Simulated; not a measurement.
**MgSi3: structure types compared**

2 trial structures of MgSi3 are relaxed, then compared.

Computed with an electronic-structure code (DFT PBE, scalar-relativistic, plane waves, PAW, unless a step's input says otherwise).

**1. Starting point**

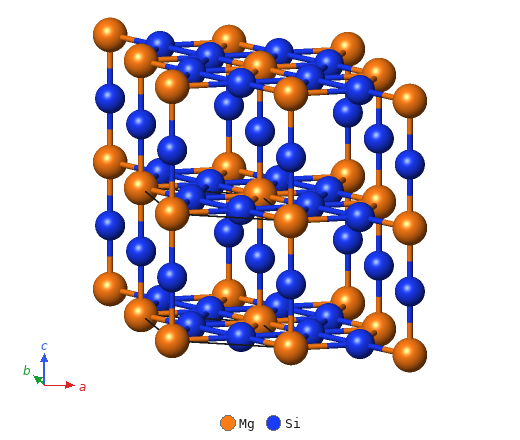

The starting structure, seen slightly off an axis (magnesium orange, silicon blue). 2×2×2 cells are drawn. Atoms on the faces are drawn again on the opposite ones.

Structure file:

```cif
data_structure
_symmetry_space_group_name_H-M 'P6/mmm'
_symmetry_Int_Tables_number 191
_cell_length_a 4.1700
_cell_length_b 4.1700
_cell_length_c 4.4011
_cell_angle_alpha 90.000
_cell_angle_beta 90.000
_cell_angle_gamma 120.000
_cell_volume 66.28
loop_
_atom_site_label
_atom_site_type_symbol
_atom_site_symmetry_multiplicity
_atom_site_Wyckoff_symbol
_atom_site_fract_x
_atom_site_fract_y
_atom_site_fract_z
_atom_site_occupancy
Mg1 Mg 1 a 0.00000 0.00000 0.00000 1
Si1 Si 1 b 0.00000 0.00000 0.50000 1
Si2 Si 2 c 0.33333 0.66667 0.00000 1
```

This is candidate A: Li3N type (P6/mmm, No. 191).

**2. Probe: one point at the start (candidate A)**

The input, input.yaml:

```yaml
crystal:
  lattice:
    - [4.1700485842, 0.0, 0.0]
    - [-2.0850242921, 3.611368009, 0.0]
    - [0.0, 0.0, 4.4010535503]
  atoms:
    - { symbol: Mg, position: [0.0, 0.0, 0.0] }
    - { symbol: Si, position: [0.0, 0.0, 0.5] }
    - { symbol: Si, position: [0.3333333333, 0.6666666667, 0.0] }
    - { symbol: Si, position: [0.6666666667, 0.3333333333, 0.0] }
basis:
  ecutwfc: 420
kpoints:
  mp_grid: { grid: [6, 6, 4] }
hamiltonian:
  xc: pbe
scf:
  occupations: { method: gaussian, width: 0.1 }
  lower_state_search: "off"
output:
  forces: true
  stress: true
  eigenvalues: true
```

Command:

```
dft run input.yaml --threads 1 --pin off --max-ram 2560MiB --backend cpu --events-out ev --progress --plain --runs-dir out
```

What it wrote, shortened:

```text
Warning: RAYON_NUM_THREADS=1 ignored (pool sized by the plan → 1); use --threads N
[...]
Pseudopotentials: kind: paw
Pseudopotential: Mg, paw, valence charge 10, recommended cutoff 420 eV (normal), Mg.paw
Pseudopotential: Si, paw, valence charge 4, recommended cutoff 420 eV (normal), Si.paw
Functional definition: PBE
[...]
Crystal: 4 atoms, lattice volume = 66.278 Å³
Basis set: ecut = 420 eV, 1269 PW (Γ), exchange–correlation on 60×60×60 points (8 copies of the dense FFT grid, shifted against one another)
Bands: 15, of which v1, the nominal top of the filled ones, is band 11 counted from 1 (10 counted from 0)
Symmetry: 24 space group operations
Space group: P6/mmm (ITA 191), of the structure as read, at distance tolerance 4.0e-5 Å
[...]
E sigma→0 (E₀):  -3825.354932 eV
Entropy (-TS):   -0.010399 eV (-2.600 meV/atom)
Fermi energy:    8.438826 eV
[...]
--- Forces (eV/Å), atoms counted from 1 ---
  atom   1  Mg     0.00000000    -0.00000000     0.00000000
  atom   2  Si    -0.00000000    -0.00000000     0.00000000
  atom   3  Si     0.00000000    -0.00000000     0.00000000
  atom   4  Si     0.00000000     0.00000000     0.00000000
[...]
--- Stress (GPa, compression-positive) ---
       26.237587       0.000000      -0.000000
        0.000000      26.237587      -0.000000
       -0.000000      -0.000000      29.046053
  P = ⅓ Tr σ = 27.1737 GPa (271.737 kbar)
--- Band table (eV; the first three rows and the last of 21) ---
  k-point 0: bands = ["-66.6148", "-33.3943", "-33.3841", "-33.3841", "-4.3981", "2.3739", "3.8111", "5.0247", "5.0247", "6.5729", "6.5729", "7.0457", "10.9171", "11.6646", "12.5406"]
[...]
```

Wall time 1.4 s (1 thread of Arm Neoverse V2, shared host); peak memory 0.29 GiB.

Read-out: pressure 27.2 GPa, largest force 0.00 eV/Å, gap on this mesh none (metal). Stress or forces are large, so a loose relaxation on a coarse mesh comes first.

[end of part 1 of 4]
